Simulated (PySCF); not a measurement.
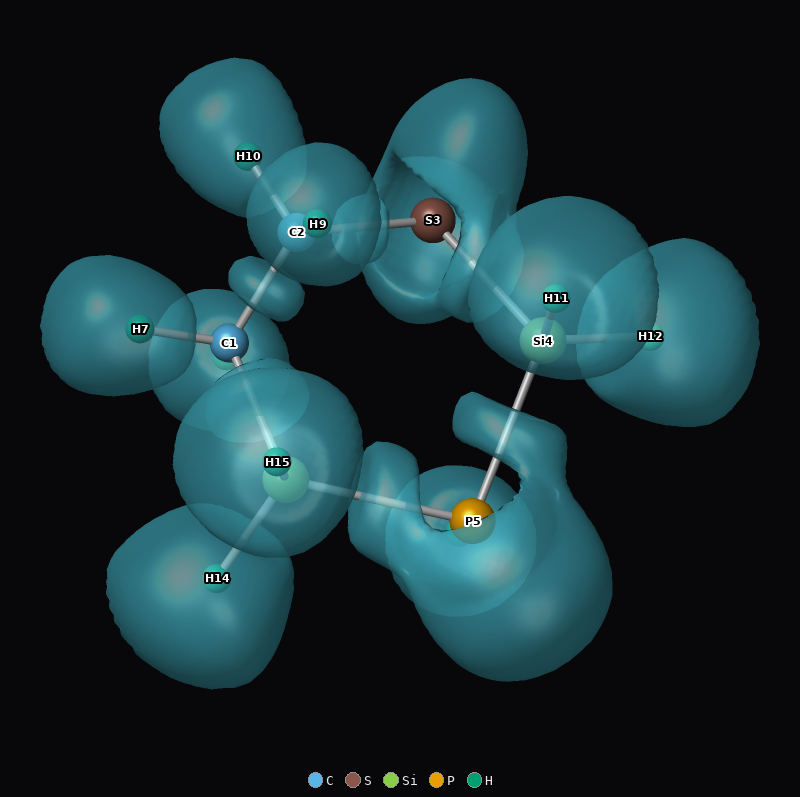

Figure. C₂H₉PSSi₂ (SMILES C1CS[SiH2]P[SiH2]1). Isosurface of the ELF at 0.8 (cyan), seen across its widest extent. Core shells and regions of very low density are left out.

Geometry: GFN2-xTB.

The calculation used CAM-B3LYP/def2-SVPD, SCF density, gas phase (PySCF 2.14.0).

```yaml
atoms:
  - { symbol: C, position_ang: [-1.4346, -0.4954, -0.1216] }
  - { symbol: C, position_ang: [-1.2697, 1.0175, -0.1394] }
  - { symbol: S, position_ang: [-0.0148, 1.6077, -1.3423] }
  - { symbol: Si, position_ang: [1.8236, 1.1060, -0.3481] }
  - { symbol: P, position_ang: [2.0165, -1.0637, 0.1538] }
  - { symbol: Si, position_ang: [-0.0818, -1.4544, 0.8368] }
  - { symbol: H, position_ang: [-2.3985, -0.7167, 0.3416] }
  - { symbol: H, position_ang: [-1.4991, -0.8495, -1.1524] }
  - { symbol: H, position_ang: [-1.0054, 1.4100, 0.8429] }
  - { symbol: H, position_ang: [-2.1896, 1.5006, -0.4703] }
  - { symbol: H, position_ang: [1.8687, 1.8635, 0.9015] }
  - { symbol: H, position_ang: [2.8345, 1.5117, -1.3099] }
  - { symbol: H, position_ang: [1.8127, -1.5050, -1.1393] }
  - { symbol: H, position_ang: [-0.3368, -2.8873, 0.6820] }
  - { symbol: H, position_ang: [-0.1301, -1.0369, 2.2427] }
```

Identify the bonds, lone pairs and shells in this picture.

The ELF exceeds this value in one region between bonded C–C atoms (shared pairs), one region between bonded C–S atoms (shared pairs), one region between bonded C–Si atoms (shared pairs), nine regions around hydrogen nuclei, one region on P in which the atom's valence shell and bonds are merged and one region on S in which the atom's valence shell and bonds are merged.

Values along some short contacts:
C–C (1.52 Å): the ELF peaks at about 0.95 between the atoms: localised, covalent bonding. C–S (1.84 Å): the ELF peaks at about 0.90 between the atoms; a covalent bond.

The TDDFT CAM-B3LYP/def2-SVPD run behind this (15 atoms in its input) took 1.9 min on one thread of Intel Xeon at 2.5 GHz, with a peak memory of 0.97 GiB. The host was shared, so the time is rough.
